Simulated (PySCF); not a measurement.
# Spin–spin coupling calculation, with input and output: C₃H₆F₃NSi

System: C₃H₆F₃NSi.
Method: PBE0/6-31G indirect spin-spin coupling, non-relativistic, gas phase (PySCF 2.14.0).

The run did not end well. The geometry comes from this level: GFN2-xTB.

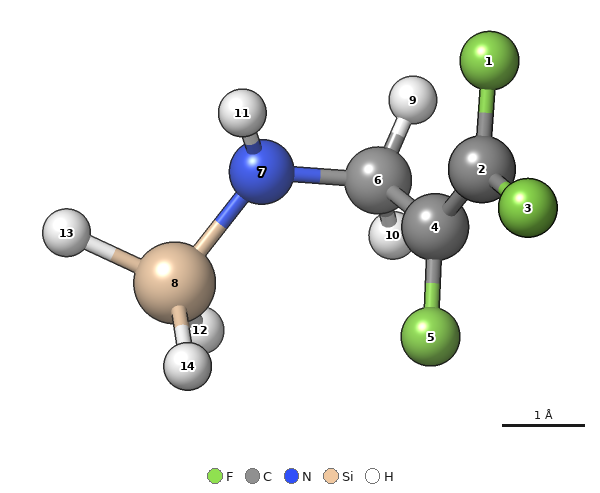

Fig. 1: The structure as given in the input (ball-and-stick view, seen at a tilt; atoms are numbered from 1 in the order of the input). Bond lengths as drawn: C–C 1.33 to 1.51 Å, C–F 1.33 to 1.35 Å, C–H 1.09 Å, C–N 1.44 Å, H–N 1.01 Å, H–Si 1.46 to 1.47 Å and N–Si 1.73 Å.

## The input
```
{"job": {"kind": "j", "xc": "PBE0", "basis": "6-31G", "scf": {"diis": false, "max_cycle": 65}}, "charge": 0, "multiplicity": 1}
F      2.603350     0.697468     1.226191
C      2.349292    -0.125439     0.212712
F      3.318481    -1.020278     0.085627
C      1.268199    -0.012014    -0.547509
F      1.084962    -0.892289    -1.549927
C      0.145433     0.968380    -0.330662
N     -0.947372     0.393433     0.408328
Si    -2.116634    -0.658182    -0.314008
H      0.538209     1.845504     0.192939
H     -0.230126     1.270623    -1.310829
H     -0.702352     0.231199     1.373619
H     -2.604923     0.086213    -1.473661
H     -3.105667    -0.822509     0.746341
H     -1.601530    -1.962581    -0.746307
```

The first line tells a small driver script what to run in PySCF; the rest is the geometry in Å.

Run on 1 CPU thread, shared host.

Command:
```bash
OMP_NUM_THREADS=1 python <driver script> task.json out
```

## The program's output
```
final grid: 123592 points
cycle   1  E = -760.7293181813  dE =  1.294e+00  |g| = 8.035e-01  |ddm| = 3.624e+00
cycle   2  E = -760.5395426590  dE =  1.898e-01  |g| = 1.306e+00  |ddm| = 2.170e+00
cycle   3  E = -760.2218755393  dE =  3.177e-01  |g| = 1.790e+00  |ddm| = 2.814e+00
cycle   4  E = -758.4715965405  dE =  1.750e+00  |g| = 3.364e+00  |ddm| = 5.189e+00
cycle   5  E = -755.4152135408  dE =  3.056e+00  |g| = 4.422e+00  |ddm| = 8.205e+00
cycle   6  E = -719.7050009506  dE =  3.571e+01  |g| = 8.432e+00  |ddm| = 1.926e+01
cycle   7  E = -616.9342937417  dE =  1.028e+02  |g| = 7.917e+00  |ddm| = 5.221e+01
cycle   8  E = -449.6275098755  dE =  1.673e+02  |g| = 7.051e+00  |ddm| = 1.641e+02
cycle   9  E = -566.2264126514  dE = -1.166e+02  |g| = 7.227e+00  |ddm| = 1.670e+02
cycle  10  E = -448.1130931303  dE =  1.181e+02  |g| = 6.701e+00  |ddm| = 2.031e+02
[... 45 cycles left out ...]
cycle  56  E = -448.0761750213  dE =  1.181e+02  |g| = 6.706e+00  |ddm| = 2.051e+02
cycle  57  E = -566.2053196901  dE = -1.181e+02  |g| = 7.248e+00  |ddm| = 2.051e+02
cycle  58  E = -448.0761750213  dE =  1.181e+02  |g| = 6.706e+00  |ddm| = 2.051e+02
cycle  59  E = -566.2053196901  dE = -1.181e+02  |g| = 7.248e+00  |ddm| = 2.051e+02
cycle  60  E = -448.0761750213  dE =  1.181e+02  |g| = 6.706e+00  |ddm| = 2.051e+02
cycle  61  E = -566.2053196901  dE = -1.181e+02  |g| = 7.248e+00  |ddm| = 2.051e+02
cycle  62  E = -448.0761750213  dE =  1.181e+02  |g| = 6.706e+00  |ddm| = 2.051e+02
cycle  63  E = -566.2053196901  dE = -1.181e+02  |g| = 7.248e+00  |ddm| = 2.051e+02
cycle  64  E = -448.0761750213  dE =  1.181e+02  |g| = 6.706e+00  |ddm| = 2.051e+02
cycle  65  E = -566.2053196901  dE = -1.181e+02  |g| = 7.248e+00  |ddm| = 2.051e+02
SCF not converged, last energy = -566.2053196901
```

## What the run reported

```csv
quantity,value
outcome,not converged
total energy,−566.205320 hartree
HOMO,−79.18 eV
LUMO,−77.58 eV
dipole moment,498.43 D
wall time,30 s
peak memory,0.58 GiB
```

## What went wrong

Some settings of this run were drawn to be unusual or wrong. The run did not converge. At least one of its steps failed, so the values that rest on that step are not results.

Hardware: one thread of Arm Neoverse N1. The machine was shared with other jobs.
